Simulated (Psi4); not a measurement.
## Property calculation of CrCl2O2

The run: property calculation of CrCl2O2, SMILES [O]=[Cr](=[O])([Cl])[Cl]. Method and program: r2SCAN/def2-QZVPP, RKS (Psi4 1.11).

The geometry comes from this level: PBE0-D4/def2-TZVP.

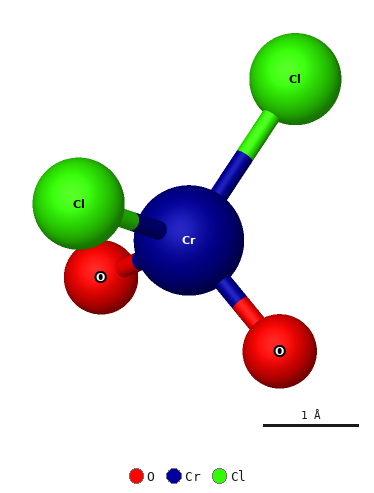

*The structure (ball-and-stick view, seen at a tilt). Sticks mark near contacts.*

Bond lengths as drawn: Cl–Cr 2.10 Å and Cr–O 1.54 Å.

**Input (input.in)**
```
memory 1600 mb

molecule {
  O      0.374570    -0.043450     1.565000
  Cr     0.078670    -0.072270     0.057880
  O      0.938460    -1.162700    -0.599050
  Cl    -1.956170    -0.516920    -0.242370
  Cl     0.564460     1.795340    -0.781470
  symmetry c1
}

set puream true
set scf_type df
set dft_radial_points 99
set dft_spherical_points 590

E, wfn = energy("r2scan/def2-QZVPP", return_wfn=True)
oeprop(wfn, "DIPOLE", "QUADRUPOLE", "MULLIKEN_CHARGES", "LOWDIN_CHARGES")
print_variables()
```

Launch command:
```bash
psi4 -n 1 input.in input.out
```

**What the program printed**
```
Psi4 1.11 release

   => Loading Basis Set <=

    Name: DEF2-QZVPP
    Role: ORBITAL
    Keyword: BASIS

         ---------------------------------------------------------
                                   SCF
                              RKS Reference
                        1 Threads,   1525 MiB Core
         ---------------------------------------------------------

  ==> Geometry <==

    Molecular point group: c1
    Full point group: C1

    Geometry (in Angstrom), charge = 0, multiplicity = 1:

       Center              X                  Y                   Z               Mass
    ------------   -----------------  -----------------  -----------------  -----------------
         O            0.527808706819    -0.184212655291     1.677732350127    15.994914619570
         CR           0.231908706819    -0.213032655291     0.170612350127    51.940506230000
         O            1.091698706819    -1.303462655291    -0.486317649873    15.994914619570
         CL          -1.802931293181    -0.657682655291    -0.129637649873    34.968852682000
         CL           0.717698706819     1.654577344709    -0.668737649873    34.968852682000

  Running in c1 symmetry.

  Rotational constants: A =      0.10819  B =      0.06492  C =      0.05344 [cm^-1]
  Rotational constants: A =   3243.40599  B =   1946.26611  C =   1602.06760 [MHz]
  Nuclear repulsion =  491.551494877861444

  Charge       = 0
  Multiplicity = 1
  Electrons    = 74
  Nalpha       = 37
  Nbeta        = 37

  ==> Algorithm <==

  SCF Algorithm Type is DF.
  DIIS enabled.
  MOM disabled.
  Fractional occupation disabled.
  Guess Type is SAD.
  Energy threshold   = 1.00e-06
  Density threshold  = 1.00e-06
  Integral threshold = 1.00e-12

  ==> Primary Basis <==

  Basis Set: DEF2-QZVPP
    Blend: DEF2-QZVPP
    Number of shells: 105
    Number of basis functions: 347
    Number of Cartesian functions: 435
    Spherical Harmonics?: true
    Max angular momentum: 4

  ==> DFT Potential <==

   => LibXC <=

    Version 7.1.2

   => Composite Functional: R2SCAN <=

    r2SCAN Meta-GGA XC Functional  (0.1021/acs.jpclett.0c02405)

    Deriv               =              1
    GGA                 =           TRUE
    Meta                =           TRUE

    Exchange Hybrid     =          FALSE
    MP2 Hybrid          =          FALSE

   => Exchange Functionals <=

    1.0000   XC_MGGA_X_R2SCAN

   => Correlation Functionals <=

    1.0000   XC_MGGA_C_R2SCAN

   => LibXC Density Thresholds  <==

    XC_MGGA_C_R2SCAN:  1.00E-15
    XC_MGGA_X_R2SCAN:  1.00E-11

   => Molecular Quadrature <=

    Radial Scheme          =       TREUTLER
    Pruning Scheme         =           NONE
    Nuclear Scheme         =       TREUTLER

    Blocking Scheme        =         OCTREE
    BS radius alpha        =              1
    Pruning alpha          =              1
    Radial Points          =             99
    Spherical Points       =            590
    Total Points           =         281575
    Total Blocks           =           2183
    Max Points             =            256
    Max Functions          =            317
    Weights Tolerance      =       1.00E-15

   => Loading Basis Set <=

    Name: (DEF2-QZVPP AUX)
    Role: JKFIT
    Keyword: DF_BASIS_SCF

  ==> Integral Setup <==

  DFHelper Memory: AOs need 0.606 GiB; user supplied 0.606 GiB.
  SCF_SUBTYPE=INCORE selected. In-core MEM_DF algorithm will be used.
  Using in-core AOs.

  ==> MemDFJK: Density-Fitted J/K Matrices <==

    J tasked:                   Yes
    K tasked:                    No
    wK tasked:                   No
    Memory [MiB]:               620
    Algorithm:                 Core
    Schwarz Cutoff:           1E-12
    Mask sparsity (%):       6.3533
    Fitting Condition:        1E-10

   => Auxiliary Basis Set <=

  Basis Set: (DEF2-QZVPP AUX)
    Blend: DEF2-UNIVERSAL-JKFIT
    Number of shells: 184
    Number of basis functions: 674
    Number of Cartesian functions: 873
    Spherical Harmonics?: true
    Max angular momentum: 6

  Cached 11.1% of DFT collocation blocks in 0.471 [GiB].

  Minimum eigenvalue in the overlap matrix is 2.6237939839E-04.
  Reciprocal condition number of the overlap matrix is 3.7864283918E-05.
    Using symmetric orthogonalization.

  ==> Pre-Iterations <==

  SCF Guess: Superposition of Atomic Densities via on-the-fly atomic UHF (no occupation information).

   -------------------------
    Irrep   Nso     Nmo
   -------------------------
     A        347     347
   -------------------------
    Total     347     347
   -------------------------

  ==> Iterations <==

                           Total Energy        Delta E     RMS |[F,P]|

   @DF-RKS iter SAD: -2114.80199221998873   -2.11480e+03   0.00000e+00
   @DF-RKS iter   1: -2103.45069312936448    1.13513e+01   1.75363e-02 DIIS/ADIIS
   @DF-RKS iter   2: -1952.85600605117816    1.50595e+02   3.13291e-02 DIIS/ADIIS
   @DF-RKS iter   3: -2111.91585777635055   -1.59060e+02   8.51460e-03 DIIS/ADIIS
   @DF-RKS iter   4: -2089.83632895135452    2.20795e+01   2.36404e-02 DIIS/ADIIS
   @DF-RKS iter   5: -2102.92020751743212   -1.30839e+01   1.86099e-02 DIIS/ADIIS
   @DF-RKS iter   6: -2104.55426477951369   -1.63406e+00   1.80092e-02 DIIS/ADIIS
   @DF-RKS iter   7: -2103.72653391208087    8.27731e-01   1.85476e-02 DIIS/ADIIS
   @DF-RKS iter   8: -2108.18181271866797   -4.45528e+00   1.60401e-02 DIIS/ADIIS
   @DF-RKS iter   9: -2106.29578458108472    1.88603e+00   1.70444e-02 DIIS/ADIIS
   @DF-RKS iter  10: -2106.50071345324795   -2.04929e-01   1.69348e-02 DIIS/ADIIS
   @DF-RKS iter  11: -2106.40231226454625    9.84012e-02   1.68554e-02 DIIS/ADIIS
   @DF-RKS iter  12: -2104.75354935113182    1.64876e+00   1.74134e-02 DIIS/ADIIS
   @DF-RKS iter  13: -2109.20985704971918   -4.45631e+00   1.40040e-02 DIIS/ADIIS
   @DF-RKS iter  14: -2106.83745958971758    2.37240e+00   1.34781e-02 DIIS/ADIIS
   @DF-RKS iter  15: -2114.74925502875340   -7.91180e+00   4.75524e-03 DIIS/ADIIS
   @DF-RKS iter  16: -2115.22704651834238   -4.77791e-01   2.56439e-03 DIIS/ADIIS
   @DF-RKS iter  17: -2115.38603180366408   -1.58985e-01   1.53654e-03 DIIS/ADIIS
   @DF-RKS iter  18: -2115.44581155362903   -5.97797e-02   8.43399e-04 DIIS/ADIIS
   @DF-RKS iter  19: -2115.46140939928364   -1.55978e-02   4.45525e-04 DIIS/ADIIS
   @DF-RKS iter  20: -2115.46904539232492   -7.63599e-03   6.71281e-05 DIIS
   @DF-RKS iter  21: -2115.46923143227104   -1.86040e-04   1.01915e-05 DIIS
   @DF-RKS iter  22: -2115.46923737338693   -5.94112e-06   4.48153e-06 DIIS
   @DF-RKS iter  23: -2115.46923868886734   -1.31548e-06   1.77519e-06 DIIS
   @DF-RKS iter  24: -2115.46923882190367   -1.33036e-07   1.05117e-06 DIIS
   @DF-RKS iter  25: -2115.46923887398543   -5.20818e-08   2.01502e-07 DIIS
  Energy and wave function converged.

  ==> Post-Iterations <==

   Electrons on quadrature grid:
      Ntotal   =   73.9999977428 ; deviation = -2.257e-06

    Orbital Energies [Eh]
    ---------------------

    Doubly Occupied:

       1A   -215.466840     2A   -101.225432     3A   -101.225431
       4A    -24.762411     5A    -21.034333     6A    -21.033088
       7A    -21.032954     8A    -19.041430     9A    -19.041427
      10A     -9.402395    11A     -9.402394    12A     -7.143297
      13A     -7.143296    14A     -7.140177    15A     -7.140176
      16A     -7.138665    17A     -7.138664    18A     -2.997740
      19A     -1.955265    20A     -1.947476    21A     -1.936272
      22A     -0.948966    23A     -0.937022    24A     -0.809341
      25A     -0.803393    26A     -0.450547    27A     -0.445837
      28A     -0.429873    29A     -0.423510    30A     -0.413561
      31A     -0.396717    32A     -0.379588    33A     -0.356031
      34A     -0.352726    35A     -0.324389    36A     -0.323828
      37A     -0.320570

    Virtual:

      38A     -0.213009    39A     -0.190325    40A     -0.177651
      41A     -0.130226    42A     -0.103500    43A      0.007506
      44A      0.037584    45A      0.040656    46A      0.041718
      47A      0.117150    48A      0.119025    49A      0.130990
      50A      0.134099    51A      0.145690    52A      0.151716
      53A      0.152473    54A      0.156214    55A      0.163867
      56A      0.176026    57A      0.190615    58A      0.224478
      59A      0.240359    60A      0.242126    61A      0.243187
      62A      0.268665    63A      0.289382    64A      0.299789
      65A      0.303001    66A      0.316713    67A      0.320248
      68A      0.345151    69A      0.357472    70A      0.369871
      71A      0.416597    72A      0.417340    73A      0.427583
      74A      0.447822    75A      0.451045    76A      0.479796
      77A      0.482231    78A      0.507766    79A      0.508842
      80A      0.533434    81A      0.537092    82A      0.559609
      83A      0.572564    84A      0.599647    85A      0.656484
      86A      0.676245    87A      0.679824    88A      0.709488
      89A      0.901800    90A      0.938561    91A      1.014476
      92A      1.018435    93A      1.052333    94A      1.055299
      95A      1.082564    96A      1.082578    97A      1.083146
      98A      1.115195    99A      1.132703   100A      1.132740
     101A      1.138835   102A      1.154281   103A      1.158914
     104A      1.159063   105A      1.167320   106A      1.178157
     107A      1.187243   108A      1.190092   109A      1.216618
     110A      1.221996   111A      1.235233   112A      1.256222
     113A      1.265309   114A      1.285784   115A      1.299487
     116A      1.300408   117A      1.313021   118A      1.326229
     119A      1.350772   120A      1.363453   121A      1.376002
     122A      1.395369   123A      1.415863   124A      1.416340
     125A      1.425851   126A      1.435811   127A      1.446299
     128A      1.465012   129A      1.475858   130A      1.478714
     131A      1.490009   132A      1.572924   133A      1.577521
     134A      1.613638   135A      1.623314   136A      1.658704
     137A      1.705594   138A      1.740427   139A      1.743056
     140A      1.782687   141A      1.918034   142A      1.932909
     143A      1.949111   144A      2.100456   145A      2.145671
     146A      2.209586   147A      2.265013   148A      2.278091
     149A      2.297954   150A      2.304038   151A      2.535610
     152A      2.640411   153A      2.654034   154A      2.714367
     155A      2.783802   156A      2.807723   157A      2.819242
     158A      2.905234   159A      2.928808   160A      2.972342
     161A      3.099635   162A      3.131907   163A      3.136914
     164A      3.139525   165A      3.166484   166A      3.194587
     167A      3.256384   168A      3.270652   169A      3.287988
     170A      3.291653   171A      3.305776   172A      3.313135
     173A      3.400263   174A      3.422116   175A      3.433349
     176A      3.439091   177A      3.446509   178A      3.472524
     179A      3.495598   180A      3.518556   181A      3.521930
     182A      3.536339   183A      3.552989   184A      3.599912
     185A      3.610818   186A      3.613926   187A      3.638321
     188A      3.639627   189A      3.641039   190A      3.641472
     191A      3.641481   192A      3.661594   193A      3.682946
     194A      3.727080   195A      3.727605   196A      3.774600
     197A      3.801454   198A      3.803356   199A      3.859986
     200A      3.896518   201A      3.900797   202A      3.911643
     203A      3.932429   204A      3.934242   205A      3.939274
     206A      3.941395   207A      3.954440   208A      3.960628
     209A      3.961370   210A      3.973541   211A      3.978152
     212A      4.005649   213A      4.029777   214A      4.033086
     215A      4.047994   216A      4.050988   217A      4.078090
     218A      4.138898   219A      4.145032   220A      4.155668
     221A      4.220128   222A      4.253613   223A      4.282983
     224A      4.306633   225A      4.311496   226A      4.324657
     227A      4.376678   228A      4.397267   229A      4.409942
     230A      4.422127   231A      4.517481   232A      4.592513
     233A      4.628445   234A      4.636058   235A      4.642663
     236A      4.778043   237A      4.807167   238A      4.884559
     239A      4.931085   240A      4.970183   241A      4.999446
     242A      5.012329   243A      5.075972   244A      5.087716
     245A      5.102189   246A      5.298354   247A      5.375079
     248A      5.395134   249A      5.468777   250A      5.540995
     251A      5.547760   252A      5.580341   253A      5.696315
     254A      6.130935   255A      6.417297   256A      8.601818
     257A      8.604576   258A      9.005832   259A      9.008938
     260A      9.021347   261A      9.026058   262A      9.026124
     263A      9.027366   264A      9.027654   265A      9.047160
     266A      9.063083   267A      9.129270   268A      9.159346
     269A      9.230056   270A      9.239495   271A      9.242855
     272A      9.302402   273A      9.305243   274A      9.402653
     275A      9.424874   276A      9.464156   277A     10.619941
     278A     10.625776   279A     10.640515   280A     10.648071
     281A     10.719915   282A     10.720720   283A     10.742548
     284A     10.747423   285A     10.857670   286A     10.900665
     287A     11.014745   288A     11.041063   289A     11.063577
     290A     11.095834   291A     11.117906   292A     11.120665
     293A     11.186641   294A     11.189894   295A     11.235056
     296A     11.235626   297A     11.261890   298A     11.278673
     299A     11.315627   300A     11.332672   301A     11.394575
     302A     11.399415   303A     11.494494   304A     11.509998
     305A     11.521834   306A     11.557825   307A     11.559450
     308A     11.601622   309A     11.623174   310A     11.680571
     311A     11.880808   312A     11.935523   313A     12.083936
     314A     12.094991   315A     12.149516   316A     12.168382
     317A     12.198576   318A     12.251875   319A     12.255578
     320A     12.256635   321A     12.423551   322A     12.505026
     323A     12.555333   324A     12.596898   325A     12.793292
     326A     13.134908   327A     13.982464   328A     14.099610
     329A     28.894768   330A     28.903786   331A     29.775157
     332A     41.706312   333A     41.712274   334A     41.714141
     335A     41.720472   336A     41.770745   337A     41.780181
     338A     47.677109   339A     47.896203   340A     98.778643
     341A     98.940675   342A     98.960658   343A    253.315885
     344A    253.570617   345A    526.268556   346A    526.283314
     347A    624.031089

    Final Occupation by Irrep:
              A
    DOCC [    37 ]
    NA   [    37 ]
    NB   [    37 ]

  @DF-RKS Final Energy: -2115.46923887398543

   => Energetics <=

    Nuclear Repulsion Energy =            491.5514948778614439
    One-Electron Energy =               -3892.0217169822662981
    Two-Electron Energy =                1407.0257900260471615
    DFT Exchange-Correlation Energy =    -122.0248067956276117
    Empirical Dispersion Energy =           0.0000000000000000
    VV10 Nonlocal Energy =                  0.0000000000000000
    Total Energy =                      -2115.4692388739854323

Computation Completed

Properties will be evaluated at   0.000000,   0.000000,   0.000000 [a0]

Properties computed using the SCF density matrix

 Multipole Moments:

 ------------------------------------------------------------------------------------
     Multipole            Electronic (a.u.)      Nuclear  (a.u.)        Total (a.u.)
 ------------------------------------------------------------------------------------

 L = 1.  Multiply by 2.5417464519 to convert [e a0] to [Debye]
 Dipole X            :         -0.3108960            0.1377881           -0.1731079
 Dipole Y            :          0.2855647           -0.1265672            0.1589975
 Dipole Z            :         -0.2286872            0.1013534           -0.1273338
 Magnitude           :                                                    0.2673209

 ------------------------------------------------------------------------------------

	total time  =        262 seconds =       4.37 minutes

Properties will be evaluated at   0.000000,   0.000000,   0.000000 [a0]
OEProp: No title given, name of density matrix used for the following properties is 'SCF density'

 Multipole Moments:

 ------------------------------------------------------------------------------------
     Multipole            Electronic (a.u.)      Nuclear  (a.u.)        Total (a.u.)
 ------------------------------------------------------------------------------------

 L = 1.  Multiply by 2.5417464519 to convert [e a0] to [Debye]
 Dipole X            :         -0.3108960            0.1377881           -0.1731079
 Dipole Y            :          0.2855647           -0.1265672            0.1589975
 Dipole Z            :         -0.2286872            0.1013534           -0.1273338
 Magnitude           :                                                    0.2673209

 L = 2.  Multiply by 1.3450342976 to convert [e a0^2] to [Debye ang]
 Quadrupole XX       :       -312.7828592          275.2218233          -37.5610359
 Quadrupole XY       :        -95.6764232           96.4106079            0.7341846
 Quadrupole XZ       :          1.3902570           -1.4260812           -0.0358242
 Quadrupole YY       :       -283.6221698          245.8525249          -37.7696449
 Quadrupole YZ       :         55.4477520          -55.8311223           -0.3833703
 Quadrupole ZZ       :       -156.5269291          117.8351502          -38.6917790
 Traceless XX        :        -61.8055398           62.2519905            0.4464507
 Traceless YY        :        -32.6448504           32.8826921            0.2378417
 Traceless ZZ        :         94.4503902          -95.1346826           -0.6842924

 ------------------------------------------------------------------------------------
  Mulliken Charges: (a.u.)
   Center  Symbol    Alpha    Beta     Spin     Total
       1     O     4.21284  4.21284  0.00000 -0.42569
       2    CR    11.28184 11.28184  0.00000  1.43633
       3     O     4.21284  4.21284  0.00000 -0.42569
       4    CL     8.64624  8.64624  0.00000 -0.29248
       5    CL     8.64624  8.64624  0.00000 -0.29248

   Total alpha = 37.00000, Total beta = 37.00000, Total charge =  0.00000

  Lowdin Charges: (a.u.)
   Center  Symbol    Alpha    Beta     Spin     Total
       1     O     3.92504  3.92504  0.00000  0.14993
       2    CR    12.53023 12.53023  0.00000 -1.06047
       3     O     3.92504  3.92504  0.00000  0.14993
       4    CL     8.30984  8.30984  0.00000  0.38031
       5    CL     8.30985  8.30985  0.00000  0.38030

  Total alpha = 37.00000, Total beta = 37.00000, Total charge =  0.00000

  Variable Map:
  ----------------------------------------------------------------------------
  "CURRENT ENERGY"              =>   -2115.469238873985
  "CURRENT REFERENCE ENERGY"    =>   -2115.469238873985
  "DD SOLVATION ENERGY"         =>       0.000000000000
  "DFT FUNCTIONAL TOTAL ENERGY" =>   -2115.469238873985
  "DFT TOTAL ENERGY"            =>   -2115.469238873985
  "DFT VV10 ENERGY"             =>       0.000000000000
  "DFT XC ENERGY"               =>    -122.024806795628
  "GRID ELECTRONS ALPHA"        =>      36.999998871402
  "GRID ELECTRONS BETA"         =>      36.999998871402
  "GRID ELECTRONS TOTAL"        =>      73.999997742805
  "NUCLEAR REPULSION ENERGY"    =>     491.551494877861
  "ONE-ELECTRON ENERGY"         =>   -3892.021716982266
  "PCM POLARIZATION ENERGY"     =>       0.000000000000
  "PE ENERGY"                   =>       0.000000000000
  "SCF ITERATION ENERGY"        =>   -2115.469238873985
  "SCF ITERATIONS"              =>      25.000000000000
  "SCF TOTAL ENERGY"            =>   -2115.469238873985
  "TWO-ELECTRON ENERGY"         =>    1407.025790026047
  "XC GRID RADIAL POINTS"       =>      99.000000000000
  "XC GRID SPHERICAL POINTS"    =>     590.000000000000
  "XC GRID TOTAL POINTS"        =>  281575.000000000000

  Array Variable Map:
  ----------------------------------------------------------------------------
  "CURRENT DIPOLE"              =>      -0.173107914416 ... -0.127333770664 1 by 3
  "DIPOLE"                      =>      -0.173107914416 ... -0.127333770664 1 by 3
  "QUADRUPOLE"                  =>     -37.561035877975 ... -38.691778966754 1 by 6
  "SCF DIPOLE"                  =>      -0.173107914416 ... -0.127333770664 1 by 3
  "SCF TOTAL ENERGIES"          =>   -2114.801992219989 ... -2115.469238873985 1 by 26

    Psi4 run time: 0:04:22.39
```

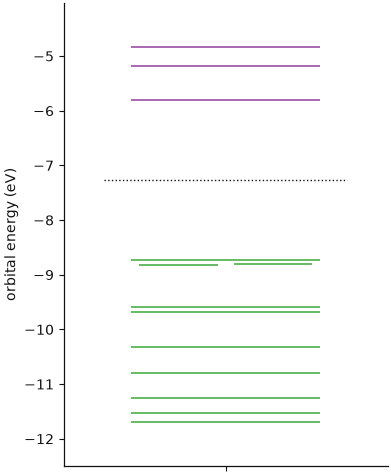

*Orbital energies near the frontier; the dotted line parts filled from empty levels, and levels within 0.02 eV of each other stand side by side.*

Highest filled −8.72 eV, lowest empty −5.80 eV, 2.92 eV apart.

**Results in brief**

- outcome: converged
- total energy: −2115.469239 hartree
- basis functions: 347
- HOMO: −8.72 eV
- LUMO: −5.80 eV
- dipole moment: 0.68 D
- hardware: 1 thread of Intel Xeon (Granite Rapids), 64 GiB of memory available, shared host
- wall time: 4.4 min
- peak memory: 1.4 GiB
